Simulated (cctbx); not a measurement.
# Structure factors of FeI₂: free atoms against the crystal

FeI₂ (space group P3̄m1, No. 164), with a = 4.051 Å and c = 7.601 Å. Static structure factors of the conventional cell, from a density by PBE in GPAW (a 450 eV cutoff and 5 × 5 × 3 k-points), are set against those of free spherical atoms at the same places. The geometry is the one relaxed with PBE. The run is spin-polarised and started ferromagnetic. The right panel gives the relative changes of the structure factors for X-rays and for electrons, without the weakest reflections.

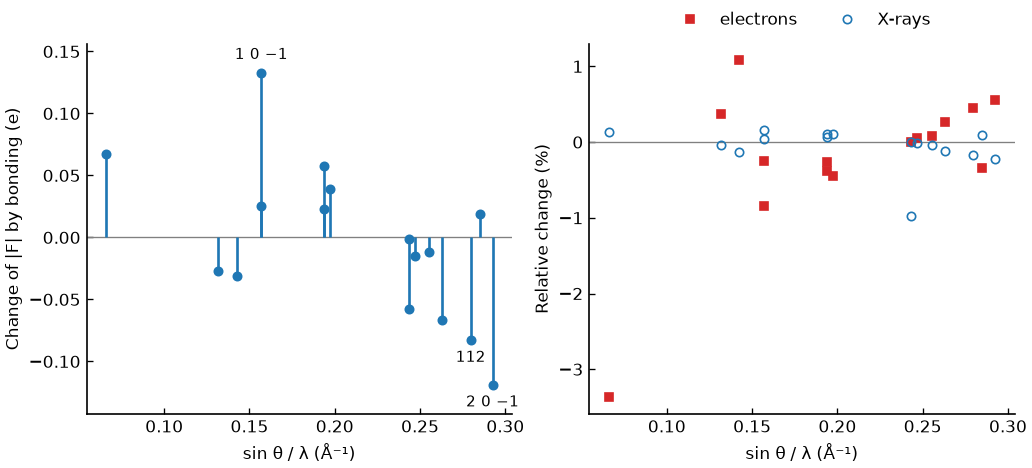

Among the reflections shown the largest change is on 1 0 −1: |F| goes from 86.60 to 86.73 e, a change of +0.2 %. Electrons feel the nuclei and the electrons together, and at low angles the two nearly cancel, so the same change of density weighs more: for electrons the structure factor of 001 changes by −3.4 %, for X-rays by 0.1 %.

| reflection | d (Å) | free atoms (e) | crystal (e) | change (e) |
| --- | --- | --- | --- | --- |
| 001 | 7.601 | 49.72 | 49.78 | 0.067 |
| 002 | 3.800 | 60.45 | 60.42 | −0.027 |
| 100 | 3.508 | 24.16 | 24.13 | −0.031 |
| 101 | 3.185 | 65.46 | 65.48 | 0.025 |
| 1 0 −1 | 3.185 | 86.60 | 86.73 | 0.133 |
| 102 | 2.578 | 23.05 | 23.07 | 0.023 |
| 1 0 −2 | 2.578 | 92.77 | 92.83 | 0.058 |
| 003 | 2.534 | 37.00 | 37.04 | 0.039 |

Unless a measurement is named, the values are calculated.

Measured cost of this study's runs, whether or not they are used above (FeI2), all on 1 thread of Intel Xeon at 2.80GHz (Skylake/Cascade Lake), shared host:

| program | run | level | atoms | k-mesh | cutoff | wall time |
| --- | --- | --- | --- | --- | --- | --- |
| GPAW | SCF and density | PBE, spin-polarised | 3 | 5×5×3 | 450 eV | 54 s |
| cctbx | structure factors | – | – | – | – | 2 s |

Each time is that of one step. Some steps read the files of earlier runs, which need not all be listed here.
